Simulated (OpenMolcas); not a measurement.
# A workflow on Li2 (lithium dimer)

Wanted: the energy (UHF/6-31G), then a single-point energy (CASSCF(2,2)/6-31G), then a single-point energy (CASPT2(2,2)/6-31G), then the energy (SC-NEVPT2(2,2)/6-31G), then the energy (MRCI(2,2)/6-31G) of Li2 (lithium dimer). 

Program for the calculation: OpenMolcas 26.06.

### Step 1. Starting point

Li2 has 2 atoms, charge 0, and is taken as a singlet. SMILES: `[Li][Li]`. The Li1–Li2 distance was set to 6.682 Å, away from the relaxed value.

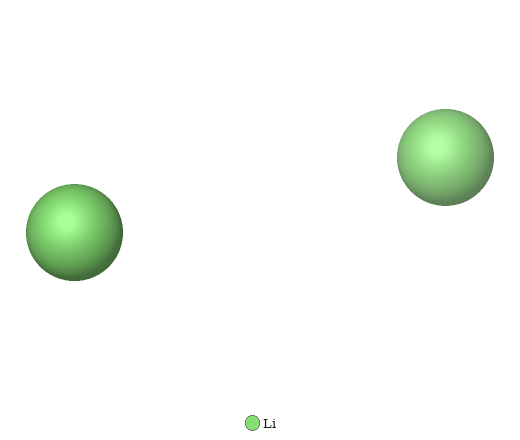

The structure, seen from a chosen angle (lithium green).

### Step 2. The energy at UHF/6-31G (run 1)

Contents of input.xyz:

```xyz
2

Li     0.000000     0.000000    -4.009300
Li     0.000000     0.000000     2.672900
```

Contents of step1.inp:

```
&GATEWAY
BASLIB = $CurrDir
COORD = input.xyz
BASIS = 6-31G
GROUP = NoSym
&SEWARD
&SCF
UHF
SCRAMBLE = 0.25
PRORBITALS = 1 1
```

The basis set 6-31G is read from a file made from the Basis Set Exchange's data (not shown).

Started as:

```sh
$ export MOLCAS_MEM=1860
$ pymolcas step1.inp > step1.log
```

The program printed:

```text
--- Start Module: gateway ---
[...]
--- Stop Module: gateway /rc=_RC_ALL_IS_WELL_ ---
--- Start Module: seward ---
[...]
      Basis functions           18
--- Stop Module: seward /rc=_RC_ALL_IS_WELL_ ---
--- Start Module: scf ---
[...]
       Convergence after  13 Iterations
[...]
::    Total SCF energy                                -14.8625626687
[...]
      Total spin, S                                     0.6167805645
[...]
      Total electronic charge=    6.000000
      Total            charge=   -0.000000
[...]
      Dipole Moment (debye):
      Origin of the operator (angstrom)=    0.0000    0.0000   -0.6682
                   X= -9.2508E-16               Y= -2.0346E-14               Z=  9.9548E-05           Total=  9.9548E-05
      Quadrupole Moment (debye*angstrom):
[...]
--- Stop Module: scf /rc=_RC_ALL_IS_WELL_ ---
[...]
```

Wall time 1.8 s (1 thread of Arm Neoverse V1, shared host); peak memory 0.37 GiB.

### Step 3. The energy at CASSCF(2,2)/6-31G (run 2)

input.xyz is that of step 2.

Contents of step2.input:

```
* Li2 CASSCF

&GATEWAY
  BasLib=$CurrDir
  Coord=input.xyz
  Basis=6-31G
  Group=NoSym

&SEWARD

&RASSCF
  FileOrb=$CurrDir/step1.UnaOrb
  Spin=1
  Nactel=2 0 0
  Inactive=2
  Ras2=2
  OrbListing=Nothing
```

The basis set 6-31G is read from a file made from the Basis Set Exchange's data (not shown).

Started as:

```sh
$ export MOLCAS_MEM=1860
$ pymolcas step2.input > step2.log
```

The program printed:

```text
--- Start Module: gateway ---
[...]
--- Stop Module: gateway /rc=_RC_ALL_IS_WELL_ ---
--- Start Module: seward ---
[...]
      Basis functions           18
--- Stop Module: seward /rc=_RC_ALL_IS_WELL_ ---
--- Start Module: rasscf ---
[...]
      Number of active orbitals                  2
[...]
      Spin quantum number                      0.0
[...]
      Active orbitals                            2
[...]
      Number of CSFs                             3
[...]
      Number of root(s) required                 1
[...]
      Convergence after  7 iterations
[...]
      printout of CI-coefficients larger than  0.05 for root  1
      energy=     -14.862658
      conf/sym  11     Coeff  Weight
             1  20  -0.74370 0.55308
             3  02   0.66852 0.44692
      Natural orbitals and occupation numbers for root  1
      sym 1:   1.106168   0.893832
      ************************************************************************************************************************
      *                                                    Final results                                                     *
[...]
::    RASSCF root number  1 Total energy:    -14.86265751
[...]
      Total electronic charge=    6.000000
      Total            charge=   -0.000000
[...]
      Dipole Moment (debye):
      Origin of the operator (angstrom)=    0.0000    0.0000   -0.6682
                   X=  6.9472E-13               Y= -1.6869E-12               Z=  6.3234E-04           Total=  6.3234E-04
      Quadrupole Moment (debye*angstrom):
[...]
--- Stop Module: rasscf /rc=_RC_ALL_IS_WELL_ ---
[...]
```

Run time: 1.6 s. Hardware: 1 thread of Arm Neoverse V1, shared host; peak memory 0.37 GiB.

### Step 4. The energy at CASPT2(2,2)/6-31G (run 3)

input.xyz is that of step 3.

Contents of step3.inp:

```
>>> EXPORT MOLCAS_PRINT=2

&GATEWAY
 BASLIB=$CurrDir
 COORD=input.xyz
 BASIS=6-31G
 GROUP=NoSym

&SEWARD

&RASSCF
 FILEORB=$CurrDir/step2.RasOrb
 SPIN=1
 NACTEL=2 0 0
 INACTIVE=2
 RAS2=2
 ORBLISTING=Nothing

&CASPT2
 IMAGINARY=0.1
 FROZEN=0
```

The basis set 6-31G is read from a file made from the Basis Set Exchange's data (not shown).

Started as:

```sh
$ export MOLCAS_MEM=1860
$ pymolcas step3.inp > step3.log
```

The program printed:

```text
--- Start Module: gateway ---
[...]
--- Stop Module: gateway /rc=_RC_ALL_IS_WELL_ ---
[...]
      Basis functions           18
[...]
--- Start Module: rasscf ---
[...]
      Number of active orbitals                  2
[...]
      Spin quantum number                      0.0
[...]
      Active orbitals                            2
[...]
      Number of CSFs                             3
[...]
      Number of root(s) required                 1
[...]
      Convergence after  4 iterations
[...]
      printout of CI-coefficients larger than  0.05 for root  1
      energy=     -14.862658
      conf/sym  11     Coeff  Weight
             1  20  -0.74371 0.55310
             3  02   0.66850 0.44690
      Natural orbitals and occupation numbers for root  1
      sym 1:   1.106207   0.893793
      ************************************************************************************************************************
      *                                                    Final results                                                     *
[...]
::    RASSCF root number  1 Total energy:    -14.86265752
[...]
      Total electronic charge=    6.000000
      Total            charge=   -0.000000
[...]
      Dipole Moment (debye):
      Origin of the operator (angstrom)=    0.0000    0.0000   -0.6682
                   X=  7.0139E-13               Y= -1.6872E-12               Z=  3.9051E-04           Total=  3.9051E-04
      Quadrupole Moment (debye*angstrom):
[...]
--- Stop Module: rasscf /rc=_RC_ALL_IS_WELL_ ---
--- Start Module: caspt2 ---
[...]
      E2 (Variational):          -0.0007521363
      Total energy:             -14.8634096517
[...]
      Reference weight:           0.99942
[...]
::    CASPT2 Root  1     Total energy:    -14.86340965
[...]
--- Stop Module: caspt2 /rc=_RC_ALL_IS_WELL_ ---
[...]
```

Wall time 1.6 s (1 thread of Arm Neoverse V1, shared host); peak memory 0.37 GiB.

### Step 5. The energy at SC-NEVPT2(2,2)/6-31G (run 4)

input.xyz is that of step 4.

Contents of step4.input:

```
&GATEWAY
 BasLib = $CurrDir
 Coord = input.xyz
 Basis = 6-31G
 Group = NoSym

&SEWARD

&RASSCF
 FileOrb = $CurrDir/step2.RasOrb
 Spin = 1
 Nactel = 2 0 0
 Inactive = 2
 Ras2 = 2
 OrbListing = Nothing

&CASPT2
 SC-NEVPT2
 Frozen = 0
```

The basis set 6-31G is read from a file made from the Basis Set Exchange's data (not shown).

Started as:

```sh
$ export MOLCAS_MEM=1860
$ pymolcas step4.input > step4.log
```

The program printed:

```text
--- Start Module: gateway ---
[...]
--- Stop Module: gateway /rc=_RC_ALL_IS_WELL_ ---
[...]
      Basis functions           18
[...]
--- Start Module: rasscf ---
[...]
      Number of active orbitals                  2
[...]
      Spin quantum number                      0.0
[...]
      Active orbitals                            2
[...]
      Number of CSFs                             3
[...]
      Number of root(s) required                 1
[...]
      Convergence after  4 iterations
[...]
      printout of CI-coefficients larger than  0.05 for root  1
      energy=     -14.862658
      conf/sym  11     Coeff  Weight
             1  20  -0.74371 0.55310
             3  02   0.66850 0.44690
      Natural orbitals and occupation numbers for root  1
      sym 1:   1.106207   0.893793
      ************************************************************************************************************************
      *                                                    Final results                                                     *
[...]
::    RASSCF root number  1 Total energy:    -14.86265752
[...]
      Total electronic charge=    6.000000
      Total            charge=   -0.000000
[...]
      Dipole Moment (debye):
      Origin of the operator (angstrom)=    0.0000    0.0000   -0.6682
                   X=  7.0139E-13               Y= -1.6872E-12               Z=  3.9051E-04           Total=  3.9051E-04
      Quadrupole Moment (debye*angstrom):
[...]
--- Stop Module: rasscf /rc=_RC_ALL_IS_WELL_ ---
--- Start Module: caspt2 ---
[...]
      E2 (Variational):          -0.0006842692
[...]
      E2 (Variational):          -0.0006842706
      Total energy:             -14.8633417860
[...]
      Reference weight:           0.99967
[...]
::    SC-NEVPT2 Root  1     Total energy:    -14.86334179
[...]
--- Stop Module: caspt2 /rc=_RC_ALL_IS_WELL_ ---
[...]
```

It took 1.6 s on 1 thread of Arm Neoverse V1, shared host; peak memory 0.37 GiB.

### Step 6. A single-point energy at MRCI(2,2)/6-31G (run 5)

input.xyz is that of step 5.

Contents of step5.input:

```
&gateway
baslib=$CurrDir
coord=input.xyz
basis=6-31G
group=NoSym
&seward
&rasscf
fileorb=$CurrDir/step2.RasOrb
spin=1
nactel=2 0 0
inactive=2
ras2=2
orblisting=Nothing
&motra
lumorb
frozen=0
&guga
electrons=6
spin=1
inactive=2
active=2
ciall=1
&mrci
sdci
```

The basis set 6-31G is read from a file made from the Basis Set Exchange's data (not shown).

Started as:

```sh
$ export MOLCAS_MEM=1860
$ pymolcas step5.input > step5.log
```

The program printed:

```text
--- Start Module: gateway ---
[...]
--- Stop Module: gateway /rc=_RC_ALL_IS_WELL_ ---
[...]
      Basis functions           18
[...]
      Number of active orbitals                  2
[...]
      Spin quantum number                      0.0
[...]
      Active orbitals                            2
[...]
      Number of CSFs                             3
[...]
      Number of root(s) required                 1
[...]
      Convergence after  4 iterations
[...]
      printout of CI-coefficients larger than  0.05 for root  1
      energy=     -14.862658
      conf/sym  11     Coeff  Weight
             1  20  -0.74371 0.55310
             3  02   0.66850 0.44690
      Natural orbitals and occupation numbers for root  1
      sym 1:   1.106207   0.893793
      ************************************************************************************************************************
      *                                                    Final results                                                     *
[...]
::    RASSCF root number  1 Total energy:    -14.86265752
[...]
      Dipole Moment (debye):
      Origin of the operator (angstrom)=    0.0000    0.0000   -0.6682
                   X=  7.0139E-13               Y= -1.6872E-12               Z=  3.9051E-04           Total=  3.9051E-04
      Quadrupole Moment (debye*angstrom):
[...]
--- Start Module: guga ---
[...]
--- Stop Module: guga /rc=_RC_ALL_IS_WELL_ ---
[...]
       (But an ACPF correction will be computed)
       USE THE DEFAULT ACPF G-VALUE GFAC=  0.33333333333333331
[...]
                      CI ENERGY:   -14.86367535
[...]
                ACPF CORRECTION:    -0.00000178
[...]
      Total electronic charge=    6.000000
      Total            charge=    0.000000
[...]
     ACPF CORRECTION:     -0.00000178
[...]
  CI State   1     Total energy:    -14.86367535     QDav:     -0.00000267     QACPF:     -0.00000178
[...]
```

Wall time 1.7 s (1 thread of Arm Neoverse V1, shared host); peak memory 0.37 GiB.

### Step 7. What came out

| quantity | value |
| --- | --- |
| run 1, UHF/6-31G: total energy | -14.86256 Eh |
| run 1, UHF/6-31G: dipole moment | 0.00 D |
| run 1, UHF/6-31G: HOMO energy | -5.32 eV |
| run 1, UHF/6-31G: LUMO energy | 0.69 eV |
| run 1, UHF/6-31G: HOMO–LUMO gap | 6.01 eV |
| run 1, UHF/6-31G: ⟨S²⟩ | 0.997 |
| run 2, CASSCF(2,2)/6-31G: total energy | -14.86266 Eh |
| run 2, CASSCF(2,2)/6-31G: dipole moment (CASSCF density) | 0.00 D |
| run 3, CASPT2(2,2)/6-31G: total energy | -14.86341 Eh |
| run 3, CASPT2(2,2)/6-31G: dipole moment (CASSCF density) | 0.00 D |
| run 4, SC-NEVPT2(2,2)/6-31G: total energy | -14.86334 Eh |
| run 4, SC-NEVPT2(2,2)/6-31G: dipole moment (CASSCF density) | 0.00 D |
| run 5, MRCI(2,2)/6-31G: total energy | -14.86368 Eh |
| run 5, MRCI(2,2)/6-31G: dipole moment (CASSCF density) | 0.00 D |

In words: ⟨S²⟩ (run 1, UHF/6-31G) is 1.00 where a pure singlet has 0.00: the reference is spin-contaminated.
